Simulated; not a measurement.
C₂H₁₀BN: several calculations on one system

**1. Relaxation**

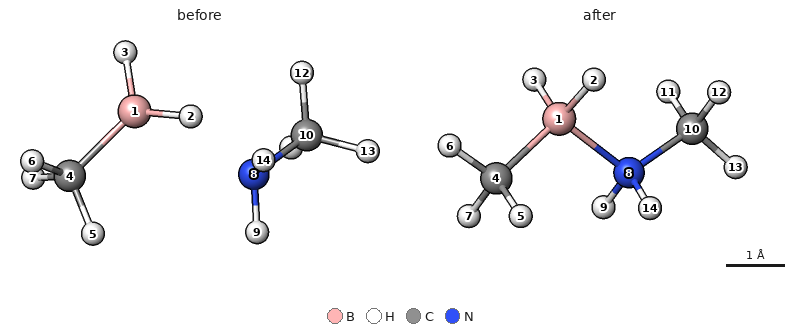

The structure of C2H10BN before (left) and after (right) a relaxation, at one scale.

The picture is a ball-and-stick view, seen at a tilt.

The run was meant to prepare an end point of a later path (reaction) calculation, from a guessed geometry; whether the relaxed structure still is that end point isn't judged here.

These are results of RHF/def2-SVP, not measurements.

Input file:
```yaml
crystal:
  periodic: [false, false, false]
  atoms:
    - { symbol: B, position_ang: [-0.253458, 0.433064, -0.072582] }
    - { symbol: H, position_ang: [-0.549989, 0.610735, 1.073568] }
    - { symbol: H, position_ang: [0.893659, 0.589384, -0.388335] }
    - { symbol: C, position_ang: [-1.378545, 0.194546, -1.153846] }
    - { symbol: H, position_ang: [-2.242757, -0.343564, -0.759485] }
    - { symbol: H, position_ang: [-1.738275, 1.190046, -1.450172] }
    - { symbol: H, position_ang: [-1.021314, -0.301937, -2.056959] }
    - { symbol: "N", position_ang: [-0.025891, -1.936433, 1.290163] }
    - { symbol: H, position_ang: [-0.792855, -2.583213, 1.264395] }
    - { symbol: C, position_ang: [1.163188, -2.523181, 1.863484] }
    - { symbol: H, position_ang: [1.508562, -3.347102, 1.237806] }
    - { symbol: H, position_ang: [1.960206, -1.779641, 1.887277] }
    - { symbol: H, position_ang: [1.032644, -2.907476, 2.882217] }
    - { symbol: H, position_ang: [-0.333476, -1.102428, 1.802468] }
basis:
  gaussian: { orbitals: def2-SVP }
hamiltonian:
  xc: hf
relax:
  f_tol: 0.03
  max_steps: 50
```

Command:
```bash
dft run input.yaml --threads 2 --pin off --max-ram 3072MiB --backend cpu --events-out ev --progress --plain --runs-dir out
```

**What changed between the two?**

The energy falls by 0.889 eV in 15 accepted moves (16 points after the start). The largest force component goes from 1.2 to 0.0041 eV/Å. The line search rejected the trial step at point 15 of the run, counted from 0. The forces were under the threshold at step 13 (counted from 0), but the run went on from there. The largest move after the best rigid fit is that of H11, 1.25 Å. By element the largest moves are H 1.25 Å, B 0.74 Å, C 0.51 Å, N 0.46 Å. Some distances before and after: B1–N8 2.743 → 1.675 Å, B1–C4 1.579 → 1.623 Å, B1–H2 1.197 → 1.225 Å, N8–C10 1.445 → 1.464 Å. New bonds form, among them: B1–N8 (2.74 → 1.68 Å). Among the angles between lasting bonds that change: H3–B1–C4 121.4° → 114.3°, H2–B1–C4 120.1° → 114.3°, H2–B1–H3 118.0° → 112.2°. The run took 20 s on 2 threads of Arm Neoverse V2, on a shared host, peak memory 0.19 GiB.

Limits of the set-up: Hartree-Fock leaves out electron correlation.

**2. Relaxation**

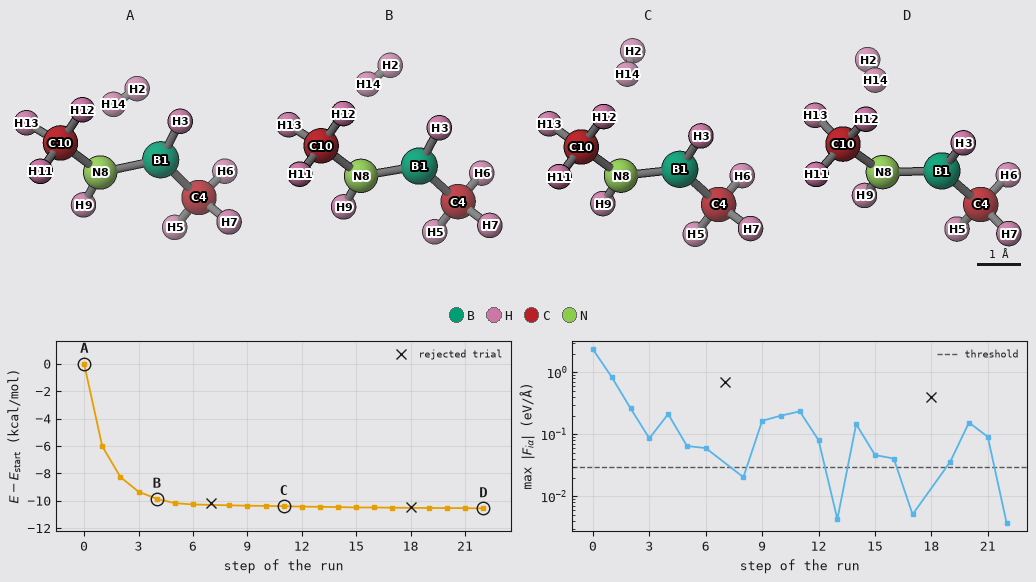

Frames of a relaxation of C2H10BN, marked on the history of the run. A ball-and-stick model, seen at a tilt.

The run was meant to prepare an end point of a later path (reaction) calculation, from a guessed geometry; whether the relaxed structure still is that end point isn't judged here.

All numbers below come from RHF/def2-SVP. Settings: no spin polarisation; force threshold 0.03 eV/Å; at most 50 steps.

Q: Describe the path.

A: H2 moves most after the best rigid fit: 1.67 Å. Largest moves by element: H 1.67 Å, B 0.41 Å, C 0.29 Å, N 0.14 Å. Among the contacts that change: B1–N8 1.468 → 1.395 Å, H2–H14 0.709 → 0.747 Å, B1–C4 1.582 → 1.587 Å, B1–H3 1.203 → 1.208 Å. Over 20 accepted moves (22 points after the start) the energy falls by 10.5 kcal/mol. The largest force component goes from 2.3 to 0.0038 eV/Å. The line search rejected the trial steps at points 7, 18 of the run, counted from 0. The forces were under the threshold at step 8 (counted from 0), but the run went on from there. From step 0 to 4: H2 moves most (0.78 Å), energy −9.85 kcal/mol. From step 4 to 11: H2 moves most (0.69 Å), energy −0.54 kcal/mol. From step 11 to 22: H2 moves most (0.50 Å), energy −0.16 kcal/mol.

Limits of the set-up: the start holds two separate molecules, 2.2 Å apart at their closest, whose relative position is a soft coordinate and is computed without a dispersion correction; Hartree-Fock leaves out electron correlation.

**3. Path**

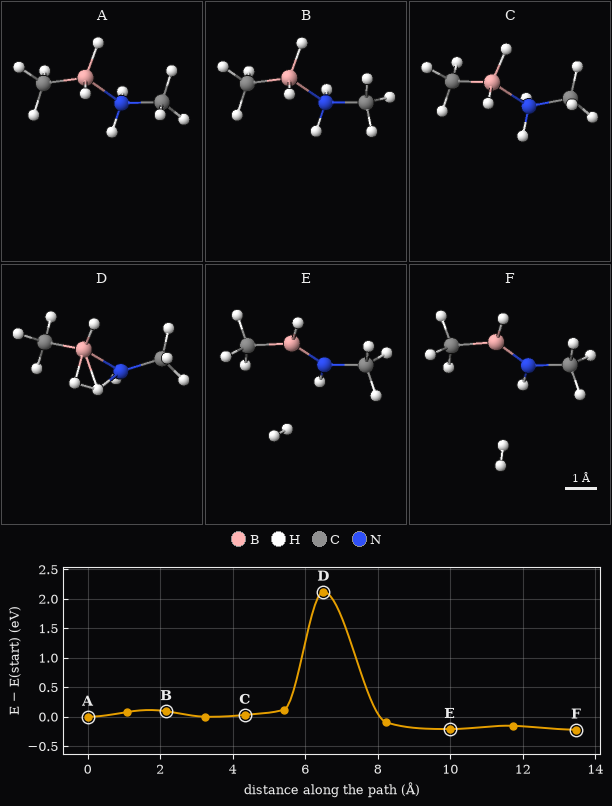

A search for the minimum-energy path of C2H10BN by the nudged elastic band. Images are numbered from 0 (start) to 10 (end). Frames A to F are images 0, 2, 4, 6, 8, 10. Style: ball-and-stick. Shown from a free direction.

Method: RHF/def2-SVP. Settings: 9 movable images; climbing image; force threshold 0.05 eV/Å; iteration limit 60; starting path through a guess of the saddle point.

> What happens along the path, and what is the barrier?

The path has more than one stage, and so few images may leave a stage unresolved. Breaking: B–H (1.23 → 4.34 Å), H–N (1.01 → 3.22 Å). Forming: H–H (2.55 → 0.75 Å). The highest point, image 6, lies 2.12 eV above the start and 2.34 eV above the end; the end is at −0.22 eV relative to the start. The band converged in 34 iterations. The largest component of the band force went from 15 to 0.033 eV/Å. The climbing image converged on the top of the path. Its vibrational analysis gives one imaginary mode (1809i cm⁻¹), as a transition state must have.

Limits of the set-up: Hartree-Fock leaves out electron correlation.
